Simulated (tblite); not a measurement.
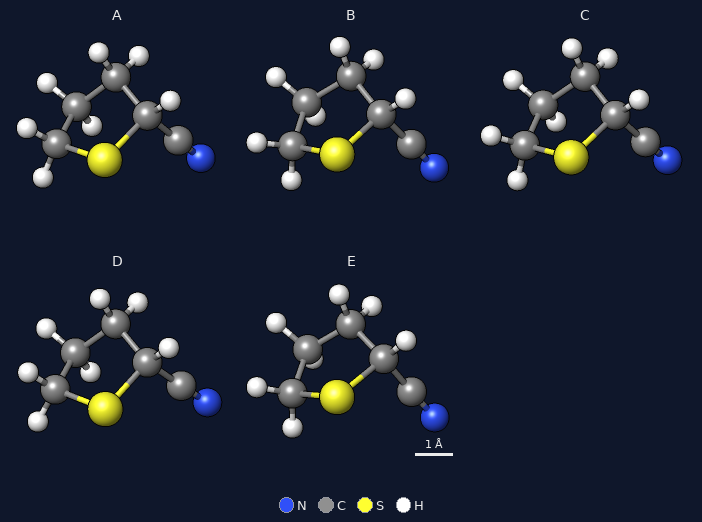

5 geometries from one relaxation of C5H7NS (charge +1, multiplicity 2), in shuffled order. A ball-and-stick model, seen face on.

These are results of GFN2-xTB geometry optimisation, gas phase (tblite 0.8.0), not measurements. 

Q: Order the frames from highest to lowest energy.

A: E, B, C, A, D. They are steps 0, 18, 26, 36, 70, at +0.453 eV, +0.091 eV, +0.053 eV, +0.017 eV relative to the last. The atom that moves furthest after the best rigid fit is an H atom (0.64 Å). Largest moves by element: H 0.64 Å, N 0.48 Å, S 0.39 Å, C 0.20 Å. Among the contacts that change: C–C 1.460 → 1.524 Å, C–C 1.483 → 1.522 Å, C–H 1.121 → 1.089 Å, C–S 1.827 → 1.798 Å. Among the angles between lasting bonds that change: C–C–C 113.9° → 106.5°, C–C–S 99.5° → 106.6°, C–C–H 114.2° → 107.4°. After 70 geometry steps the energy has fallen by 0.453 eV. The run took 0.33 s on 1 thread of Arm Neoverse V2, on a shared host.
